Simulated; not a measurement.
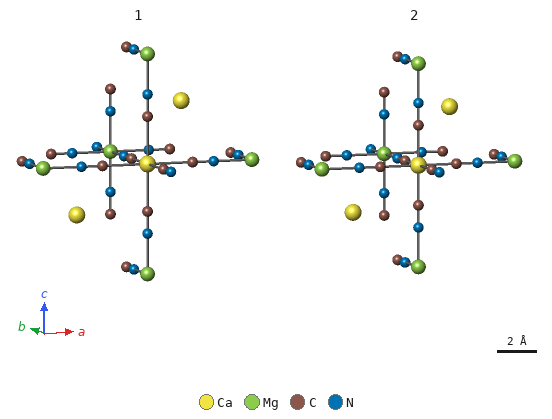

Two geometries of solid Ca2MgC6N6 (a generated structure, set up in F-43m) (coarse preliminary run), drawn at one scale. One is the start of a relaxation, the other its converged end. A ball-and-stick model of the atoms within 5.8 Å of the atom that moves most (axes of the conventional cell (4 times the calculation's cell)), seen slightly off an axis. Lengths and directions refer to the drawn axes.

The calculation used an electronic-structure code, DFT PBE, scalar-relativistic, plane waves, PAW. Settings: plane-wave cutoff 420 eV; k-point mesh 4 × 4 × 4; occupations gaussian; smearing width 0.1 eV; no spin polarisation; cell and atoms relaxed; force threshold 0.04 eV/Å; at most 70 steps.

Q: Which geometry has the lower energy?

A: Structure 1 is the relaxed one. After 4 accepted moves (6 points after the start) the energy has fallen by 4.226 eV per cell of the calculation. The largest force component goes from 4.1 to 0.014 eV/Å. Pressure: 10.72 GPa at the start and 0.26 GPa at the end. At 2 points the geometry stayed and the basis and grid were re-selected for the new cell (energy shift of 0.306 eV per cell of the calculation at most each time). The largest moves relative to the cell, 0.22 Å, are those of C atoms. By element the largest moves are C 0.22 Å, N 0.12 Å. Ca and Mg stay in place. The volume changes by +26.7 %, with a = b = c 10.702 → 11.579 Å (+8.2 %). Among the contacts that change: C–Ca 2.106 → 2.498 Å, Mg–N 2.075 → 2.123 Å. The space group stays F-43m (No. 216). The run took 30 s on 1 thread of AMD EPYC 9R45 96-Core Processor (Zen 5), on a shared host, peak memory 0.64 GiB.
